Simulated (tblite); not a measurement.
TaCl6: property calculation

System: TaCl6, multiplicity 2.
Method: IPEA1-xTB, R-SCC (tblite 0.8.0).

The geometry comes from this level: GFN2-xTB.

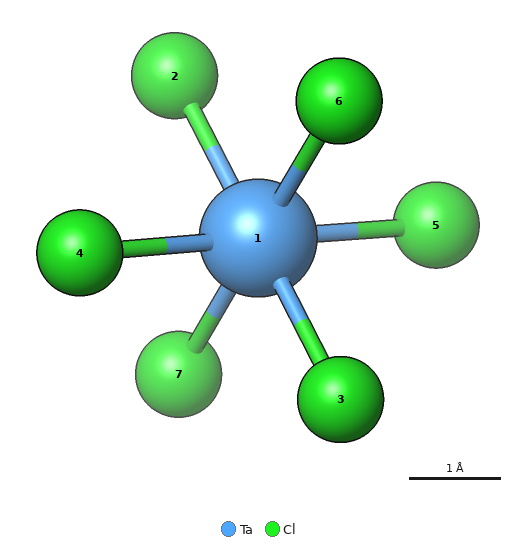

Figure 1. The structure (ball-and-stick view, seen at a tilt; atoms are numbered from 1 in the order of the input). Sticks mark near contacts.

Input file (job.py):
```python
import json
import numpy as np
from tblite.interface import Calculator

symbols = ["Ta", "Cl", "Cl", "Cl", "Cl", "Cl", "Cl"]
numbers = np.array([73, 17, 17, 17, 17, 17, 17])
positions = np.array([
    [0.000230, 0.000150, 0.000010],
    [-0.007370, 0.000390, 2.357180],
    [0.030560, 0.018810, -2.356860],
    [2.357080, -0.002360, 0.013860],
    [-2.356700, -0.017070, -0.024130],
    [-0.019610, 2.357100, 0.013990],
    [-0.004190, -2.357010, -0.004050],
]) / 0.5291772  # angstrom to bohr

def energy(solvent=None):
    xtb = Calculator("IPEA1-xTB", numbers, positions, charge=0, uhf=1)
    xtb.set("verbosity", 0)
    xtb.set("temperature", 100 * 3.166811563e-6)  # kB T in hartree
    if solvent:
        xtb.add("alpb-solvation", solvent)
    return xtb.singlepoint()

wfn = energy()
solvents = ["octanol", "dmf", "thf", "dioxane"]
runs = [energy(s) for s in solvents]
print(f"gas phase: E = {wfn.get('energy'):.8f} Eh, dipole {np.linalg.norm(wfn.get('dipole')) * 2.541746:.3f} D")
print("solvent          dG(solv)/eV   dipole/D")
for s, x in zip(solvents, runs):
    print(f"{s:<14} {(x.get('energy') - wfn.get('energy')) * 27.211386:12.4f} {np.linalg.norm(x.get('dipole')) * 2.541746:12.3f}")
out = {k: np.asarray(wfn.get(k)).tolist() for k in ("energy", "gradient", "charges", "dipole", "orbital-energies", "orbital-occupations")}
out.update(symbols=symbols, positions=(positions * 0.529177210903).tolist(), state_energies=[float(x.get("energy")) for x in runs], state_dipoles=[float(np.linalg.norm(x.get("dipole"))) for x in runs])
json.dump(out, open("results.json", "w"))
```

Run on 1 thread of Arm Neoverse V2, 128 GiB of memory available, shared host.

Run as:
```bash
python job.py
```

Output:
```
gas phase: E = -28.75200687 Eh, dipole 0.000 D
solvent          dG(solv)/eV   dipole/D
octanol             -0.3451        0.001
dmf                 -0.3497        0.001
thf                 -0.3244        0.001
dioxane             -0.3900        0.001
```

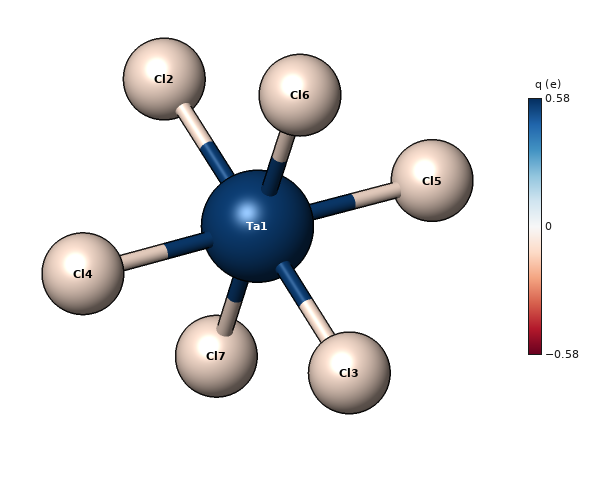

Figure 2. Mulliken charges, as the colour of each atom (ball-and-stick view, seen at a tilt; atoms are numbered from 1 in the order of the input). By element: Ta +0.55 and Cl −0.09 e.

Summary:

| quantity | value |
| --- | --- |
| outcome | converged |
| total energy | −28.752007 hartree |
| basis functions | 63 |
| largest force | 1.221 eV/Å |
| dipole moment | 0.00 D |
| peak memory | 0.11 GiB |

Remarks:

Settings chosen away from the usual ones: etemp; solvent; solvent_model.

Timing: the tblite run behind this (7 atoms in its input) took 0.26 s on one thread of Arm Neoverse V2. The machine was shared, so the time is rough.
